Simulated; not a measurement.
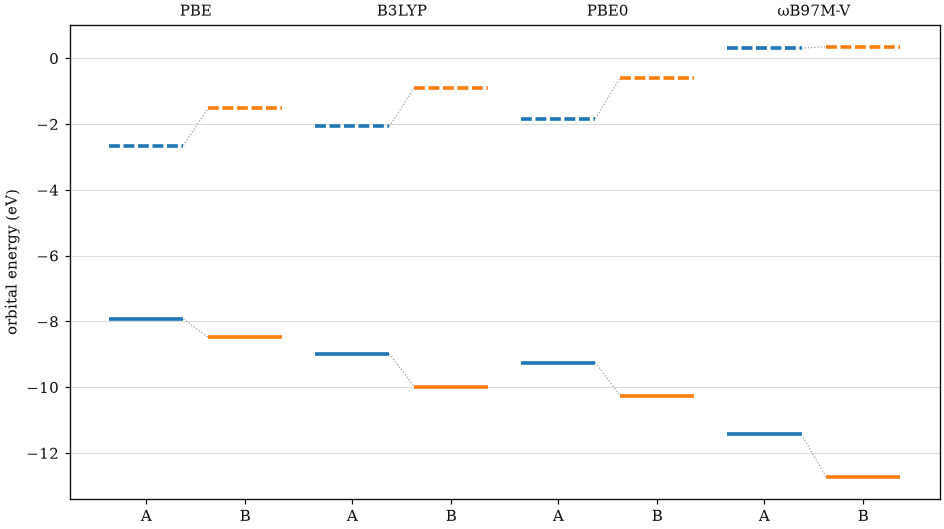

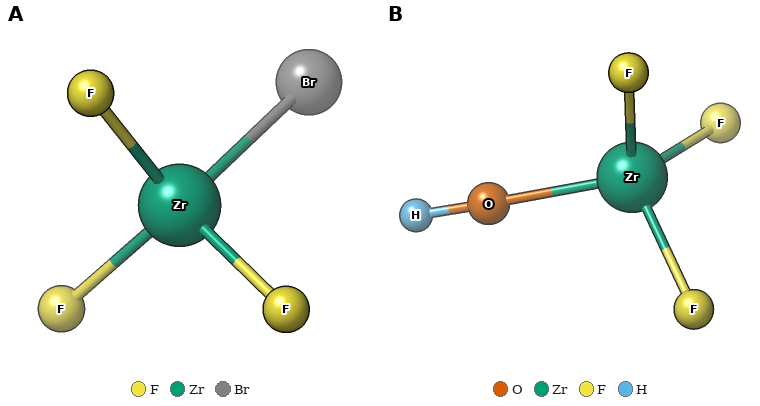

One change: A, ZrBrF₃ (SMILES [F][Zr]([F])([F])[Br]), becomes B, ZrHOF₃ (SMILES [OH][Zr]([F])([F])[F]). Br on Zr is replaced by OH. HOMO (solid) and LUMO (dashed) computed in def2-TZVPP at PBE0-D4/def2-TZVP geometries, both minima by their frequencies, gas phase. Empty levels above zero depend strongly on the basis.

What does the change do to HOMO and LUMO?

PBE: the HOMO falls by 0.56 eV, the LUMO rises by 1.15 eV, and the separation goes from 5.27 to 6.98 eV. B3LYP: the HOMO falls by 1.00 eV, the LUMO rises by 1.18 eV, and the separation goes from 6.91 to 9.09 eV. PBE0: the HOMO falls by 1.01 eV, the LUMO rises by 1.24 eV, and the separation goes from 7.42 to 9.66 eV. ωB97M-V: the HOMO falls by 1.30 eV, the LUMO rises by 0.05 eV, and the separation goes from 11.74 to 13.09 eV.

Do the functionals agree on the effect?

They agree on the direction for both levels; the HOMO shift lies between −1.30 and −0.56 eV and the LUMO shift between 0.05 and 1.24 eV, while the separations themselves differ by up to 6.5 eV between functionals.

Caveats: core potentials past krypton.
